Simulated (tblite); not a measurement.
## Run report: C$_{3}$H$_{12}$BNS, molecular dynamics

- system: C$_{3}$H$_{12}$BNS
- method: GFN2-xTB Langevin dynamics, gas phase (tblite 0.8.0)

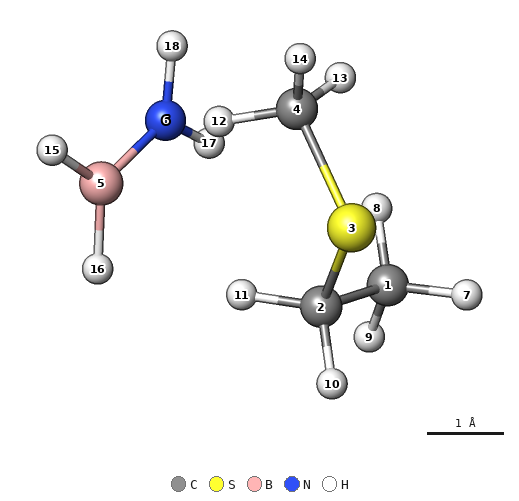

**Figure 1.** The structure as given in the input (ball-and-stick view, seen at a tilt; atoms are numbered from 1 in the order of the input). Sticks are drawn by distance; a stretched bond gets none, so the picture shows separate pieces.

**Input**
```
{"job": {"kind": "md", "xc": "GFN2-xTB", "basis": "xTB", "temperature": 400, "steps": 2000, "every": 50}, "charge": 0, "multiplicity": 1}
C     -1.867869    -0.728397     0.313813
C     -1.367717    -0.070615    -0.958023
S     -1.409901     1.751038    -0.877113
C      0.019462     2.056866     0.198566
B      2.145911    -1.028380    -0.178966
N      1.866630    -0.969579     1.168915
H     -2.879196    -0.397607     0.538932
H     -1.224783    -0.479430     1.154854
H     -1.871983    -1.810054     0.192598
H     -2.007513    -0.325889    -1.802254
H     -0.340565    -0.362867    -1.179797
H      0.884501     1.534824    -0.200687
H     -0.196815     1.723512     1.209579
H      0.188231     3.128526     0.192640
H      2.817889    -0.195213    -0.657540
H      1.700113    -1.907699    -0.813108
H      1.310728    -1.654271     1.653826
H      2.224117    -0.258446     1.785455
```

The first line tells a small driver script what to run in tblite; the rest is the geometry in Å.

Machine: 1 CPU thread, shared host.

Run as:
```bash
OMP_NUM_THREADS=1 python <driver script> task.json out
```

**Output**
```
t/fs     T/K      E/eV
    0.0   339.3   -543.00960
   25.0   212.3   -542.26336
   50.0   258.3   -542.47101
   75.0   254.0   -542.53000
  100.0   362.6   -542.58331
  125.0   306.3   -542.41854
  150.0   408.7   -542.35907
  175.0   371.7   -542.18270
  200.0   363.0   -542.14501
  225.0   417.6   -542.32467
  250.0   388.5   -542.23945
  275.0   333.1   -541.99433
  300.0   415.7   -542.23007
  325.0   375.3   -542.24669
  350.0   344.1   -542.12756
  375.0   302.1   -542.36022
  400.0   335.4   -542.42984
  425.0   412.3   -542.53325
  450.0   263.0   -542.30703
  475.0   333.5   -542.41287
  500.0   386.3   -542.45697
  525.0   418.6   -542.28711
  550.0   348.0   -542.08437
  575.0   370.5   -541.98420
  600.0   382.2   -542.08860
  625.0   335.2   -542.11127
  650.0   272.8   -542.04694
  675.0   317.6   -542.28057
  700.0   358.8   -542.32543
  725.0   289.3   -542.28739
  750.0   239.4   -542.36372
  775.0   347.1   -542.30714
  800.0   307.8   -542.16817
  825.0   300.9   -542.11651
  850.0   406.6   -542.28250
  875.0   376.1   -542.02485
  900.0   336.2   -542.05903
  925.0   370.7   -542.17613
  950.0   315.4   -542.28306
  975.0   383.4   -542.24605
 1000.0   345.5   -542.20512
```

**Trajectory as extended XYZ (Å, eV, eV/Å), 6 of the 41 frames kept, from step=0 to step=40**
```
18
Properties=species:S:1:pos:R:3:forces:R:3 step=0 time_fs=0.0 energy=-543.00960 temperature=339.3
C    -1.8679   -0.7284    0.3138    0.0020  -0.0040   0.0039
C    -1.3677   -0.0706   -0.9580    0.0009  -0.0048  -0.0033
S    -1.4099    1.7510   -0.8771    0.0038   0.0004   0.0013
C     0.0195    2.0569    0.1986   -0.0027   0.0007  -0.0050
B     2.1459   -1.0284   -0.1790    0.0016  -0.0028  -0.0050
N     1.8666   -0.9696    1.1689    0.0013   0.0003   0.0057
H    -2.8792   -0.3976    0.5389   -0.0034   0.0037   0.0004
H    -1.2248   -0.4794    1.1549    0.0031   0.0004   0.0038
H    -1.8720   -1.8101    0.1926    0.0028   0.0047   0.0014
H    -2.0075   -0.3259   -1.8023    0.0038   0.0030   0.0003
H    -0.3406   -0.3629   -1.1798    0.0011   0.0001  -0.0035
H     0.8845    1.5348   -0.2007   -0.0011  -0.0021  -0.0014
H    -0.1968    1.7235    1.2096   -0.0072   0.0038   0.0018
H     0.1882    3.1285    0.1926   -0.0004   0.0012   0.0028
H     2.8179   -0.1952   -0.6575   -0.0034   0.0010  -0.0017
H     1.7001   -1.9077   -0.8131    0.0016   0.0019   0.0012
H     1.3107   -1.6543    1.6538   -0.0009  -0.0056   0.0013
H     2.2241   -0.2584    1.7855   -0.0032  -0.0019  -0.0039
18
Properties=species:S:1:pos:R:3:forces:R:3 step=8 time_fs=200.0 energy=-542.14501 temperature=363.0
C    -2.2771   -0.8638    0.9449   -1.4550  -1.5242  -0.3956
C    -1.9138   -0.4826   -0.4792    2.2869   2.0151   1.0516
S    -1.7747    1.4156   -0.7584   -0.9549  -1.0792   0.3239
C    -0.2944    1.7583    0.2553   -0.6972   0.8797  -0.6998
B     2.9555   -1.6749   -0.3086    1.0973  -0.0391  -0.5499
N     2.7548   -0.8782    0.8168   -0.7685  -0.4205   0.4931
H    -3.2036   -0.4335    1.3808    0.5501   0.1960  -0.7270
H    -1.5024   -0.7211    1.6624    0.6093   0.1241   0.2605
H    -2.5227   -1.9655    0.8680    0.4576   0.8694   0.3817
H    -2.5534   -0.9309   -1.1821   -0.6592  -0.0666  -0.8673
H    -0.8226   -0.6787   -0.6985   -1.2041  -0.5932   0.1786
H     0.2682    0.8624    0.1674    0.9301  -0.3416   0.0327
H    -0.5216    1.9866    1.3044   -0.0085   0.1039  -0.5129
H     0.1120    2.6118   -0.3319    0.1835  -0.5912   0.9579
H     4.1105   -1.8201   -0.6874   -0.8691   0.1887   0.2628
H     2.1054   -2.1990   -0.9894    0.2733   0.4527   0.8169
H     1.7771   -0.9184    1.2305    2.0224   0.6329  -0.2558
H     3.5458   -0.4313    1.3595   -1.7940  -0.8068  -0.7515
18
Properties=species:S:1:pos:R:3:forces:R:3 step=16 time_fs=400.0 energy=-542.42984 temperature=335.4
C    -1.9500   -0.9540    1.1431   -1.7494  -1.3810   0.9643
C    -2.0252   -0.7145   -0.3026    1.5367  -0.5529  -1.5306
S    -1.6951    1.0030   -0.7543    0.1852   1.0486  -0.1220
C    -0.0712    1.5431   -0.0430   -0.6691  -1.9294   1.0671
B     4.5831   -2.1964    0.1464    1.2037   1.0574  -0.6324
N     4.6376   -0.8385    0.4301   -0.2331   0.4114   1.0546
H    -2.5146   -0.1741    1.6463    0.1681  -0.0407   0.4144
H    -0.9425   -1.0499    1.5025    0.2307   0.0845   0.2226
H    -2.5052   -1.9341    1.2807    0.7414   0.9108   0.4152
H    -3.0084   -0.8471   -0.7356   -0.2027  -0.1562   0.0454
H    -1.3042   -1.4358   -0.7857   -0.5840   0.8013  -0.1059
H     0.6599    1.0363   -0.6336    0.6507  -0.0997  -0.1522
H     0.0326    1.2947    1.0360   -0.2490  -0.1692  -0.7239
H    -0.0133    2.5816   -0.1038   -0.0495   1.4773  -0.4943
H     5.3068   -2.5919   -0.7197   -0.5792   0.0575   0.2523
H     3.9546   -2.8246    0.8424   -0.6184  -0.8320   0.5141
H     4.2517   -0.4178    1.3026    0.2681  -0.5353  -1.2017
H     5.1947   -0.1627   -0.0728   -0.0505  -0.1524   0.0130
18
Properties=species:S:1:pos:R:3:forces:R:3 step=24 time_fs=600.0 energy=-542.08860 temperature=382.2
C    -1.9381   -0.3563    1.6199   -1.7974  -3.7040   0.3156
C    -1.7755   -0.7126    0.1256    0.0079  -0.0400   0.2451
S    -1.5770    0.8478   -0.8283    0.3845  -0.4382  -0.3907
C     0.1660    0.6327   -1.4063    0.3636   0.4815   2.4745
B     4.6474   -1.6624    1.2113    0.2452  -1.6490   1.5015
N     3.8067   -0.8064    0.5472   -1.1049  -2.3376   0.6471
H    -3.0073   -0.2297    1.8955    0.4941   0.3428  -0.5511
H    -1.4036    0.4176    2.0654    1.0725   1.1839  -0.0649
H    -1.7054   -1.3192    2.1944    0.0898   1.0849  -0.5406
H    -2.6024   -1.3467   -0.2717    0.0899   0.9112   0.4006
H    -0.9039   -1.3477   -0.0837    0.1326   0.4960   0.3152
H     0.2268   -0.0076   -2.2419    0.0260  -0.4833  -0.7564
H     0.7588    0.2350   -0.5211   -0.6996   0.2306  -1.0691
H     0.5609    1.6309   -1.5735   -0.1559  -0.0672  -0.3768
H     5.6082   -1.3076    1.8147   -0.0282   0.0951  -0.6820
H     4.3093   -2.8403    1.4577    0.1514   1.2468  -0.4739
H     2.8291   -1.1190    0.4748    0.8795   0.8501  -0.5619
H     4.0878    0.1046    0.3816   -0.1511   1.7963  -0.4322
18
Properties=species:S:1:pos:R:3:forces:R:3 step=32 time_fs=800.0 energy=-542.16817 temperature=307.8
C    -1.8691   -0.5668    1.2848   -1.2912  -0.3594   0.8963
C    -1.9490   -0.7289   -0.2048   -0.9034  -0.6678  -0.7883
S    -1.6574    0.8361   -1.1146    0.1947   0.0292   0.0885
C     0.1575    0.9443   -1.2223    0.3794  -1.5789   0.1053
B     4.6436   -1.9919    1.6447   -1.5614   1.7050  -0.2506
N     4.3401   -1.1966    0.5214    0.1092  -0.4094   1.1551
H    -2.1351    0.4978    1.4995   -0.1448  -1.1483   0.3886
H    -0.8982   -0.7778    1.6930    0.5481   0.1319  -0.0273
H    -2.5530   -1.3728    1.7607    0.7566   1.6898  -0.4778
H    -3.0145   -1.0253   -0.4977    1.3623   0.4344   0.1890
H    -1.2570   -1.5087   -0.5407   -0.1703   0.2206  -0.2624
H     0.4836    0.3139   -2.0872   -0.0531  -0.0383   1.1844
H     0.6790    0.8194   -0.2513   -0.5398  -0.8515  -0.5719
H     0.4754    1.8966   -1.4801   -0.1307   2.1326  -0.7196
H     4.6627   -3.1206    1.4479    0.5620  -0.5814   0.2433
H     4.4125   -1.3970    2.6810    0.5950  -0.7633  -0.5243
H     3.9756   -0.2614    0.6609    0.3329  -0.2486  -0.5063
H     4.3119   -1.5754   -0.4079   -0.0456   0.3033  -0.1220
18
Properties=species:S:1:pos:R:3:forces:R:3 step=40 time_fs=1000.0 energy=-542.20512 temperature=345.5
C    -1.8514   -0.8935    0.8607    0.3642  -0.2726   3.2352
C    -1.2887   -0.8497   -0.4566   -0.1159  -0.5659  -3.4260
S    -1.6580    0.7795   -1.2180    0.1045   0.6237  -0.2998
C    -0.1203    1.7683   -1.2755    0.9221  -1.8518  -2.2395
B     4.3811   -1.4557    1.9476   -1.4392  -0.8847   0.8014
N     4.9474   -0.7651    0.9316    0.5786   0.3123  -0.4117
H    -2.8603   -0.5126    0.9007   -0.2350   0.1680  -0.1215
H    -1.2211   -0.2632    1.5395   -0.5883  -0.6827  -0.1085
H    -1.8949   -1.9473    1.2044    0.2047   0.5871   0.2095
H    -1.9579   -1.5140   -1.0969    1.1129   0.4439   0.2744
H    -0.2174   -1.1179   -0.5943   -0.7849   0.2129   0.2203
H    -0.1235    2.2906   -2.2578    0.0364  -0.6786   0.3234
H     0.7553    1.0580   -1.2230   -0.9044   0.7984  -0.0866
H    -0.0239    2.5378   -0.6016   -0.1088   1.2138   2.0273
H     4.4619   -1.1054    3.0706    0.3871  -0.0712  -0.1906
H     3.6138   -2.3452    1.6964    0.3407   0.4003   0.0118
H     4.8297   -0.8931   -0.0441   -0.3806  -0.5656  -0.7122
H     5.7000   -0.1314    1.0403    0.5060   0.8125   0.4931
```

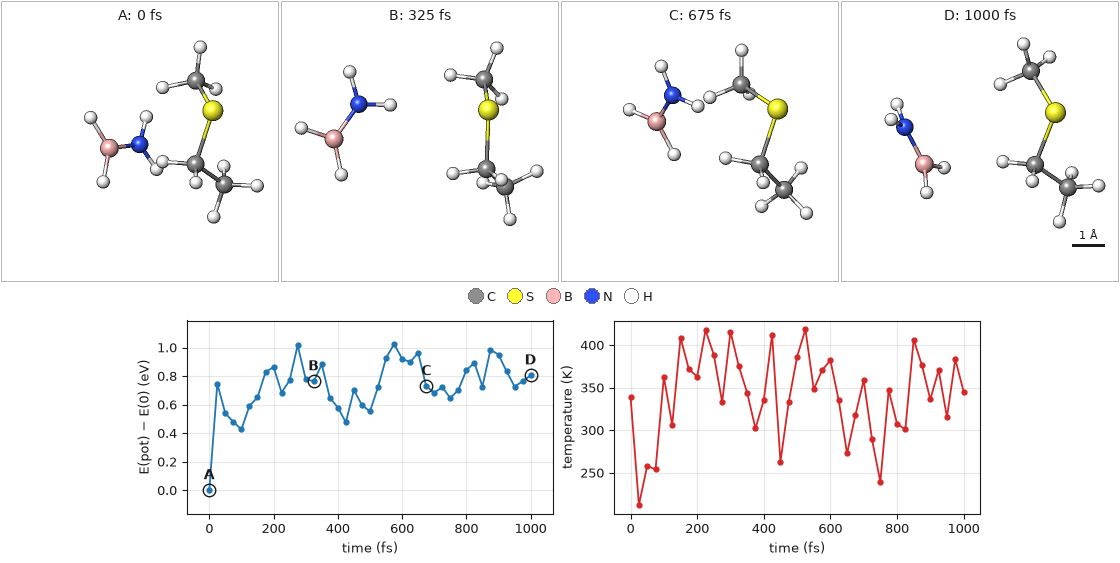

**Figure 2.** Frames of the molecular dynamics (ball-and-stick, seen at a tilt) above the curves, on which the letters mark them. The trajectory kept here has 41 frames over 1000 fs. The temperature starts at 339 K, ranges from 212 to 419 K and averages 343 K over the second half. The potential energy ends 0.804 eV above its first value. After an unweighted best fit of the last frame on the first, the root-mean-square displacement is 1.86 Å, and H15 has moved furthest (3.80 Å).

**Results in brief**

| quantity | value |
| --- | --- |
| outcome | finished |
| mean temperature over the second half | 343 K |
| trajectory | 41 frames kept, 1000 fs |
| wall time | 37 s |
| peak memory | 0.19 GiB |

Hardware used: one thread of AMD EPYC. The machine was shared with other jobs.
